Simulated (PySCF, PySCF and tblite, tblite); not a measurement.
# PhCH2CH2F (C8H9F): conformers and averaged spectra

Which conformers does PhCH2CH2F (C8H9F) (`FCCc1ccccc1`) populate, and what do their averaged NMR parameters look like?

Programs: PySCF 2.14.0 with density-fitted response routines of our own, and tblite 0.8.0. All values are computed, except where a source is named. Atoms count from 0 throughout.

## 1. The molecule as given

18 atoms, charge 0, multiplicity 1; geometry from: MMFF94s geometry.

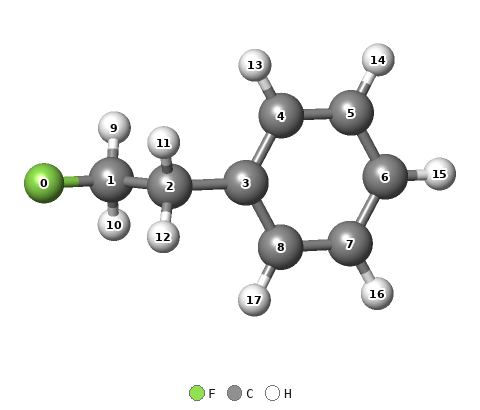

The starting geometry (fluorine green, carbon grey, hydrogen white), atoms numbered.

## 2. GFN2-xTB relaxation, conformer 1

What the job is given:

```
{"job": {"xc": "GFN2-xTB", "basis": "xTB", "kind": "relax"}, "charge": 0, "multiplicity": 1}
F      3.773000     0.259800     0.185100
C      2.489400     0.007600     0.591800
C      1.537700     0.403800    -0.496300
C      0.093800     0.158700    -0.125800
C     -0.651000     1.132900     0.555400
C     -1.976800     0.887200     0.919100
C     -2.559000    -0.340100     0.634000
C     -1.820400    -1.324500    -0.015500
C     -0.499500    -1.088200    -0.393400
H      2.316100     0.566400     1.527300
H      2.424200    -1.067100     0.827900
H      1.666300     1.464500    -0.741800
H      1.769700    -0.130500    -1.412700
H     -0.201800     2.100200     0.775000
H     -2.546800     1.665800     1.436400
H     -3.592100    -0.532900     0.940600
H     -2.284100    -2.286200    -0.238200
H      0.052500    -1.871200    -0.906700
```

Launch:

```console
OMP_NUM_THREADS=1 python ens_run.py task.json out
```

This one command runs the whole study; its stages follow in the order run.

Output:

```text
step      E/eV     max force
  0    -719.35737    1.243
  1    -719.39620    0.398
  2    -719.41233    0.319
  3    -719.41938    0.190
  4    -719.42123    0.104
  5    -719.42238    0.068
  6    -719.42299    0.064
  7    -719.42345    0.048
  8    -719.42375    0.041
  9    -719.42397    0.037
 10    -719.42397    0.037
 11    -719.42405    0.023
 12    -719.42419    0.028
 13    -719.42427    0.026
 14    -719.42440    0.033
 15    -719.42451    0.039
 16    -719.42464    0.030
 17    -719.42478    0.030
 18    -719.42491    0.030
 19    -719.42503    0.026
 20    -719.42513    0.024
 21    -719.42522    0.022
 22    -719.42529    0.024
 23    -719.42537    0.025
 24    -719.42547    0.030
 25    -719.42556    0.025
 26    -719.42564    0.020
 27    -719.42570    0.018
 28    -719.42574    0.015
 29    -719.42578    0.013
 30    -719.42582    0.013
 31    -719.42586    0.015
 32    -719.42589    0.017
 33    -719.42593    0.014
 34    -719.42597    0.014
 35    -719.42603    0.019
 36    -719.42611    0.021
 37    -719.42617    0.018
 38    -719.42621    0.013
 39    -719.42624    0.011
 40    -719.42626    0.010
 41    -719.42628    0.011
 42    -719.42628    0.007
 43    -719.42629    0.005
 44    -719.42629    0.004
 45    -719.42629    0.005
 46    -719.42629    0.004
```

The energy fell by 0.069 eV, and the atoms moved 0.04 Å (root mean square).

**GFN2-xTB relaxation, conformer 2**

What the job is given:

```
{"job": {"xc": "GFN2-xTB", "basis": "xTB", "kind": "relax"}, "charge": 0, "multiplicity": 1}
F      2.200300     1.749400    -1.123400
C      2.416900     0.458600    -0.792300
C      1.663600     0.109600     0.490800
C      0.171800    -0.047300     0.239400
C     -0.625300     1.048000    -0.076200
C     -1.998200     0.894900    -0.309500
C     -2.579500    -0.360300    -0.203400
C     -1.792500    -1.464000     0.134900
C     -0.423800    -1.319700     0.354800
H      3.493900     0.351800    -0.610900
H      2.131400    -0.180400    -1.629600
H      2.058100    -0.815300     0.913600
H      1.795800     0.901000     1.247400
H     -0.174800     2.038400    -0.176700
H     -2.603500     1.767800    -0.563600
H     -3.648900    -0.481400    -0.361300
H     -2.255600    -2.447500     0.218500
H      0.161700    -2.197100     0.611600
```

Output:

```text
step      E/eV     max force
  0    -719.33218    0.997
  1    -719.37226    0.411
  2    -719.39037    0.241
  3    -719.39739    0.176
  4    -719.39927    0.089
  5    -719.40016    0.060
  6    -719.40073    0.075
  7    -719.40119    0.055
  8    -719.40143    0.039
  9    -719.40143    0.039
 10    -719.40151    0.025
 11    -719.40163    0.029
 12    -719.40168    0.029
 13    -719.40180    0.026
 14    -719.40188    0.024
 15    -719.40197    0.023
 16    -719.40207    0.027
 17    -719.40218    0.028
 18    -719.40230    0.027
 19    -719.40240    0.027
 20    -719.40251    0.029
 21    -719.40265    0.030
 22    -719.40283    0.034
 23    -719.40301    0.032
 24    -719.40317    0.030
 25    -719.40330    0.026
 26    -719.40340    0.026
 27    -719.40348    0.021
 28    -719.40353    0.018
 29    -719.40359    0.021
 30    -719.40368    0.026
 31    -719.40379    0.024
 32    -719.40392    0.024
 33    -719.40403    0.025
 34    -719.40413    0.028
 35    -719.40424    0.036
 36    -719.40437    0.031
 37    -719.40449    0.026
 38    -719.40458    0.028
 39    -719.40466    0.023
 40    -719.40474    0.022
 41    -719.40480    0.020
 42    -719.40484    0.014
 43    -719.40489    0.016
 44    -719.40495    0.018
 45    -719.40502    0.021
 46    -719.40509    0.020
 47    -719.40517    0.026
 48    -719.40529    0.032
 49    -719.40546    0.033
 50    -719.40571    0.031
 51    -719.40598    0.036
 52    -719.40624    0.039
 53    -719.40652    0.043
 54    -719.40684    0.050
 55    -719.40721    0.050
 56    -719.40759    0.042
 57    -719.40798    0.048
 58    -719.40836    0.044
 59    -719.40869    0.041
 60    -719.40878    0.094
 61    -719.40914    0.039
 62    -719.40935    0.032
 63    -719.40980    0.029
 64    -719.41002    0.028
 65    -719.41022    0.030
 66    -719.41035    0.033
 67    -719.41052    0.029
 68    -719.41070    0.027
 69    -719.41084    0.023
 70    -719.41091    0.021
 71    -719.41100    0.019
 72    -719.41107    0.017
 73    -719.41111    0.013
 74    -719.41112    0.009
 75    -719.41113    0.006
 76    -719.41114    0.005
 77    -719.41114    0.004
 78    -719.41115    0.005
 79    -719.41115    0.004
 80    -719.41115    0.005
 81    -719.41116    0.005
 82    -719.41116    0.004
```

Relaxing gained 0.079 eV and moved the atoms by 0.25 Å on average (rms).

## 3. Shieldings, conformer 1: wB97X-D/pcSseg-1 in benzene

What the job is given:

```
{"job": {"xc": "wB97X-D", "basis": "pcSseg-1", "solvent": "benzene", "kind": "nmr", "pop": true}, "charge": 0, "multiplicity": 1}
F      3.759481     0.232501     0.252800
C      2.450890    -0.000492     0.601577
C      1.515946     0.419601    -0.530017
C      0.089473     0.159529    -0.135441
C     -0.646323     1.129755     0.532592
C     -1.949539     0.880086     0.924711
C     -2.532284    -0.346512     0.656148
C     -1.806062    -1.320596    -0.007224
C     -0.503110    -1.068694    -0.398764
H      2.258077     0.575059     1.512890
H      2.364911    -1.071277     0.813568
H      1.669935     1.480677    -0.735285
H      1.775288    -0.146692    -1.426531
H     -0.196783     2.090155     0.741099
H     -2.511551     1.644599     1.440761
H     -3.549934    -0.541511     0.960075
H     -2.255709    -2.279169    -0.220637
H      0.058533    -1.830703    -0.920166
```

Output:

```text
coarse grid: 15360 points
cycle   1  E = -409.8066802757  dE =  1.786e+00  |g| = 5.292e-01  |ddm| = 3.958e+00
cycle   2  E = -409.8190906769  dE = -1.241e-02  |g| = 5.536e-01  |ddm| = 8.522e-01
cycle   3  E = -409.8631121496  dE = -4.402e-02  |g| = 4.798e-02  |ddm| = 3.407e-01
cycle   4  E = -409.8635588508  dE = -4.467e-04  |g| = 2.156e-02  |ddm| = 6.994e-02
cycle   5  E = -409.8636703213  dE = -1.115e-04  |g| = 3.924e-03  |ddm| = 3.055e-02
cycle   6  E = -409.8636741279  dE = -3.807e-06  |g| = 1.513e-03  |ddm| = 4.986e-03
final grid: 149616 points
cycle   7  E = -409.9293844150  dE = -1.883e-04  |g| = 6.568e-03  |ddm| = 5.796e-02
cycle   8  E = -409.9293857649  dE = -1.350e-06  |g| = 6.852e-03  |ddm| = 1.224e-02
cycle   9  E = -409.9293929147  dE = -7.150e-06  |g| = 5.515e-04  |ddm| = 4.601e-03
cycle  10  E = -409.9293929938  dE = -7.914e-08  |g| = 2.266e-04  |ddm| = 1.476e-03
cycle  11  E = -409.9293930068  dE = -1.304e-08  |g| = 4.172e-05  |ddm| = 2.535e-04
cycle  12  E = -409.9293930075  dE = -6.302e-10  |g| = 1.878e-05  |ddm| = 1.125e-04
converged SCF energy = -409.9293930075

GIAO shielding tensors (ppm)
atom      isotropic    diamagn.    paramagn.     s11        s22        s33       span
  0 F      411.993     467.676     -55.684    384.368    395.598    456.013     71.645
  1 C       97.512     245.686    -148.173     59.104     73.491    159.942    100.838
  2 C      145.474     244.975     -99.501    129.921    135.250    171.251     41.330
  3 C       44.154     262.629    -218.475    -61.771     16.205    178.029    239.800
  4 C       50.784     252.138    -201.354    -58.385     43.756    166.981    225.366
  5 C       51.247     254.339    -203.092    -62.063     37.173    178.632    240.695
  6 C       53.527     254.520    -200.993    -58.584     38.315    180.851    239.435
  7 C       51.260     254.322    -203.063    -62.043     37.179    178.643    240.687
  8 C       50.792     252.342    -201.550    -58.378     43.748    167.006    225.384
  9 H       27.122      29.696      -2.574     22.633     28.397     30.337      7.704
 10 H       27.121      29.759      -2.638     22.628     28.396     30.339      7.712
 11 H       28.661      30.421      -1.760     24.778     28.397     32.807      8.029
 12 H       28.658      30.469      -1.811     24.779     28.391     32.804      8.025
 13 H       24.165      33.184      -9.019     20.431     23.116     28.949      8.518
 14 H       24.078      30.147      -6.069     20.684     24.484     27.067      6.382
 15 H       24.176      29.497      -5.321     20.872     24.897     26.759      5.887
 16 H       24.079      30.381      -6.302     20.684     24.486     27.067      6.383
 17 H       24.166      33.369      -9.203     20.432     23.116     28.950      8.518
```

Wall time 37 s (1 thread of Arm Neoverse V2, shared host); peak memory 1.1 GiB.

In short: HOMO -9.00 eV, LUMO 1.47 eV; dipole 1.94 D.

Orbitals, density, ELF and potential are computed afterwards from the orbital file.

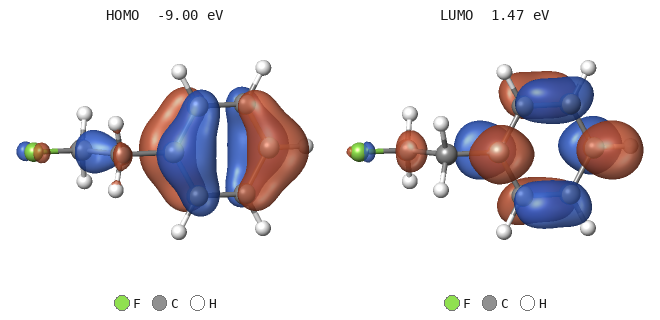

wB97X-D/pcSseg-1 orbitals near the gap, drawn at the value that encloses 70 % of each; the two colours are the two signs.

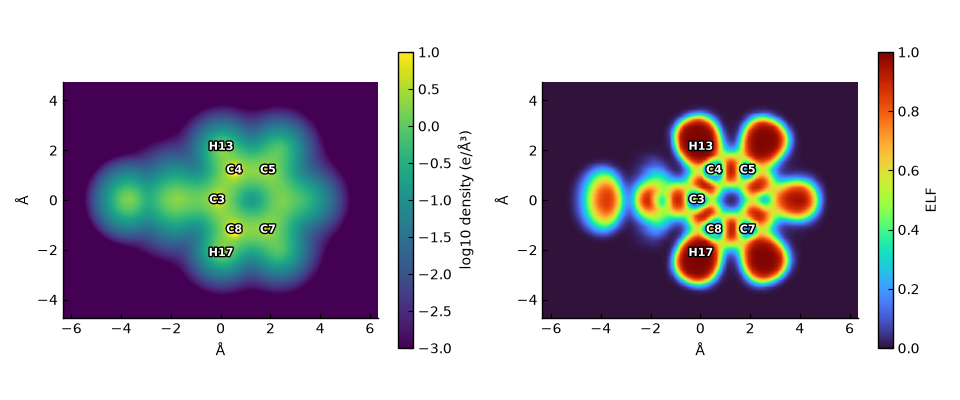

Density (left) and ELF (right) in a plane through or near 7 of the atoms.

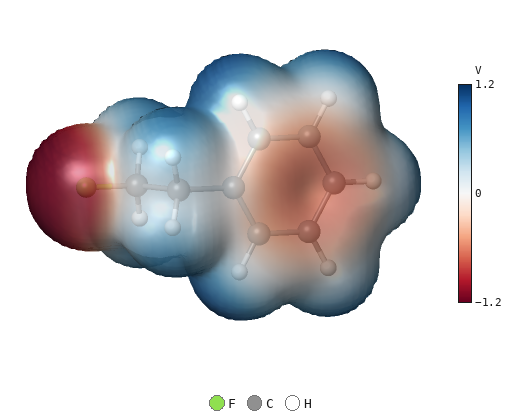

Electrostatic potential on the surface of density 0.002 e/bohr³; red is low, blue high. It runs from -1.20 V near F0 to 0.97 V near H13.

## 4. Single-point energy, conformer 1: PBE0/def2-SVP in benzene

Changed since step 3:

```diff
@@ -1,2 +1,2 @@
-{"job": {"xc": "wB97X-D", "basis": "pcSseg-1", "solvent": "benzene", "kind": "nmr", "pop": true}, "charge": 0, "multiplicity": 1}
+{"job": {"xc": "PBE0", "basis": "def2-SVP", "solvent": "benzene", "kind": "sp"}, "charge": 0, "multiplicity": 1}
 F      3.759481     0.232501     0.252800
```

Output:

```text
coarse grid: 15360 points
cycle   1  E = -409.2274255946  dE =  1.321e+00  |g| = 5.249e-01  |ddm| = 4.988e+00
cycle   2  E = -409.2126431524  dE =  1.478e-02  |g| = 6.336e-01  |ddm| = 1.304e+00
cycle   3  E = -409.2843374776  dE = -7.169e-02  |g| = 6.847e-02  |ddm| = 7.075e-01
cycle   4  E = -409.2851661992  dE = -8.287e-04  |g| = 2.990e-02  |ddm| = 1.006e-01
cycle   5  E = -409.2853779995  dE = -2.118e-04  |g| = 9.289e-03  |ddm| = 4.489e-02
cycle   6  E = -409.2853997693  dE = -2.177e-05  |g| = 2.952e-03  |ddm| = 1.276e-02
cycle   7  E = -409.2854020282  dE = -2.259e-06  |g| = 2.850e-04  |ddm| = 3.147e-03
final grid: 149616 points
cycle   8  E = -409.3463170305  dE = -3.968e-05  |g| = 8.454e-03  |ddm| = 4.602e-02
cycle   9  E = -409.3463132670  dE =  3.763e-06  |g| = 9.857e-03  |ddm| = 2.005e-02
cycle  10  E = -409.3463351593  dE = -2.189e-05  |g| = 1.235e-03  |ddm| = 1.096e-02
cycle  11  E = -409.3463354522  dE = -2.929e-07  |g| = 2.039e-04  |ddm| = 1.455e-03
cycle  12  E = -409.3463354594  dE = -7.149e-09  |g| = 1.040e-04  |ddm| = 3.112e-04
cycle  13  E = -409.3463354623  dE = -2.870e-09  |g| = 2.332e-05  |ddm| = 1.420e-04
cycle  14  E = -409.3463354624  dE = -1.455e-10  |g| = 4.094e-06  |ddm| = 3.380e-05
converged SCF energy = -409.3463354624
```

Run time: 9.6 s. Hardware: 1 thread of Arm Neoverse V2, shared host; peak memory 0.78 GiB.

This run: HOMO -7.16 eV, LUMO -0.14 eV; dipole 1.78 D.

## 5. Shieldings, conformer 2: wB97X-D/pcSseg-1 in benzene

What the job is given:

```
{"job": {"xc": "wB97X-D", "basis": "pcSseg-1", "solvent": "benzene", "kind": "nmr", "pop": false}, "charge": 0, "multiplicity": 1}
F      2.095225     1.408930    -1.474044
C      2.398431     0.265890    -0.776192
C      1.629176     0.222515     0.543538
C      0.157757     0.022848     0.301614
C     -0.676234     1.112392     0.090023
C     -2.021421     0.925787    -0.174703
C     -2.548065    -0.353113    -0.230825
C     -1.722740    -1.445071    -0.023221
C     -0.377358    -1.257291     0.238742
H      3.480449     0.284184    -0.606759
H      2.131198    -0.576948    -1.422024
H      2.031524    -0.598485     1.138990
H      1.801324     1.160341     1.074961
H     -0.266564     2.111104     0.125415
H     -2.660158     1.781282    -0.338244
H     -3.598248    -0.499386    -0.436368
H     -2.127280    -2.445840    -0.066344
H      0.264223    -2.112821     0.399511
```

Output:

```text
coarse grid: 15360 points
cycle   1  E = -409.8060143749  dE =  1.788e+00  |g| = 5.326e-01  |ddm| = 3.962e+00
cycle   2  E = -409.8186233747  dE = -1.261e-02  |g| = 5.589e-01  |ddm| = 8.290e-01
cycle   3  E = -409.8638113716  dE = -4.519e-02  |g| = 4.778e-02  |ddm| = 3.201e-01
cycle   4  E = -409.8642512341  dE = -4.399e-04  |g| = 2.069e-02  |ddm| = 6.657e-02
cycle   5  E = -409.8643538118  dE = -1.026e-04  |g| = 3.302e-03  |ddm| = 2.844e-02
cycle   6  E = -409.8643567301  dE = -2.918e-06  |g| = 9.594e-04  |ddm| = 4.571e-03
final grid: 149616 points
cycle   7  E = -409.9287598490  dE = -2.028e-04  |g| = 6.309e-03  |ddm| = 5.970e-02
cycle   8  E = -409.9287617635  dE = -1.915e-06  |g| = 6.352e-03  |ddm| = 1.078e-02
cycle   9  E = -409.9287673966  dE = -5.633e-06  |g| = 5.677e-04  |ddm| = 3.820e-03
cycle  10  E = -409.9287674749  dE = -7.834e-08  |g| = 2.197e-04  |ddm| = 1.439e-03
cycle  11  E = -409.9287674869  dE = -1.199e-08  |g| = 4.157e-05  |ddm| = 2.562e-04
cycle  12  E = -409.9287674876  dE = -6.760e-10  |g| = 1.617e-05  |ddm| = 1.140e-04
converged SCF energy = -409.9287674876

GIAO shielding tensors (ppm)
atom      isotropic    diamagn.    paramagn.     s11        s22        s33       span
  0 F      423.578     475.620     -52.043    379.140    425.981    465.612     86.473
  1 C       97.448     239.613    -142.165     64.452     85.368    142.524     78.072
  2 C      144.706     246.503    -101.797    131.523    146.580    156.014     24.492
  3 C       39.552     261.806    -222.254    -63.069      3.998    177.727    240.796
  4 C       49.693     251.622    -201.929    -60.131     41.870    167.341    227.472
  5 C       51.882     254.457    -202.575    -61.146     38.151    178.640    239.787
  6 C       53.982     254.480    -200.498    -58.199     39.669    180.475    238.675
  7 C       51.360     254.334    -202.974    -62.190     37.889    178.380    240.570
  8 C       52.383     252.381    -199.998    -54.513     45.394    166.267    220.780
  9 H       26.728      26.744      -0.016     21.972     27.086     31.126      9.154
 10 H       27.253      28.853      -1.600     22.565     27.962     31.233      8.669
 11 H       29.130      30.718      -1.588     24.290     28.767     34.333     10.043
 12 H       28.705      30.293      -1.588     25.181     27.719     33.215      8.034
 13 H       24.121      33.130      -9.009     20.555     22.850     28.957      8.401
 14 H       24.116      30.345      -6.229     20.752     24.492     27.103      6.351
 15 H       24.179      29.603      -5.424     20.878     24.908     26.750      5.872
 16 H       24.065      30.282      -6.218     20.714     24.501     26.979      6.265
 17 H       24.223      33.255      -9.032     20.571     23.236     28.862      8.291
```

Wall time 29 s (1 thread of Arm Neoverse V2, shared host); peak memory 1.2 GiB.

This run: HOMO -8.88 eV, LUMO 1.56 eV; dipole 1.92 D.

## 6. Single-point energy, conformer 2: PBE0/def2-SVP in benzene

Changed since step 5:

```diff
@@ -1,2 +1,2 @@
-{"job": {"xc": "wB97X-D", "basis": "pcSseg-1", "solvent": "benzene", "kind": "nmr", "pop": false}, "charge": 0, "multiplicity": 1}
+{"job": {"xc": "PBE0", "basis": "def2-SVP", "solvent": "benzene", "kind": "sp"}, "charge": 0, "multiplicity": 1}
 F      2.095225     1.408930    -1.474044
```

Output:

```text
coarse grid: 15360 points
cycle   1  E = -409.2267897472  dE =  1.324e+00  |g| = 5.269e-01  |ddm| = 4.967e+00
cycle   2  E = -409.2100688564  dE =  1.672e-02  |g| = 6.438e-01  |ddm| = 1.235e+00
cycle   3  E = -409.2851925290  dE = -7.512e-02  |g| = 6.558e-02  |ddm| = 6.632e-01
cycle   4  E = -409.2859421058  dE = -7.496e-04  |g| = 2.735e-02  |ddm| = 8.884e-02
cycle   5  E = -409.2861182902  dE = -1.762e-04  |g| = 6.456e-03  |ddm| = 3.819e-02
cycle   6  E = -409.2861263750  dE = -8.085e-06  |g| = 3.471e-03  |ddm| = 1.086e-02
cycle   7  E = -409.2861296760  dE = -3.301e-06  |g| = 2.191e-04  |ddm| = 3.738e-03
final grid: 149616 points
cycle   8  E = -409.3461863842  dE = -3.914e-05  |g| = 8.267e-03  |ddm| = 4.513e-02
cycle   9  E = -409.3461832949  dE =  3.089e-06  |g| = 9.529e-03  |ddm| = 1.921e-02
cycle  10  E = -409.3462037398  dE = -2.044e-05  |g| = 1.107e-03  |ddm| = 1.003e-02
cycle  11  E = -409.3462039739  dE = -2.340e-07  |g| = 1.891e-04  |ddm| = 1.226e-03
cycle  12  E = -409.3462039801  dE = -6.262e-09  |g| = 7.856e-05  |ddm| = 2.715e-04
cycle  13  E = -409.3462039816  dE = -1.504e-09  |g| = 2.914e-05  |ddm| = 1.205e-04
cycle  14  E = -409.3462039819  dE = -2.289e-10  |g| = 3.391e-06  |ddm| = 3.783e-05
converged SCF energy = -409.3462039819
```

Run time: 9.6 s. Hardware: 1 thread of Arm Neoverse V2, shared host; peak memory 0.78 GiB.

Key values: HOMO -7.05 eV, LUMO -0.06 eV; dipole 1.76 D.

[end of part 1 of 2]
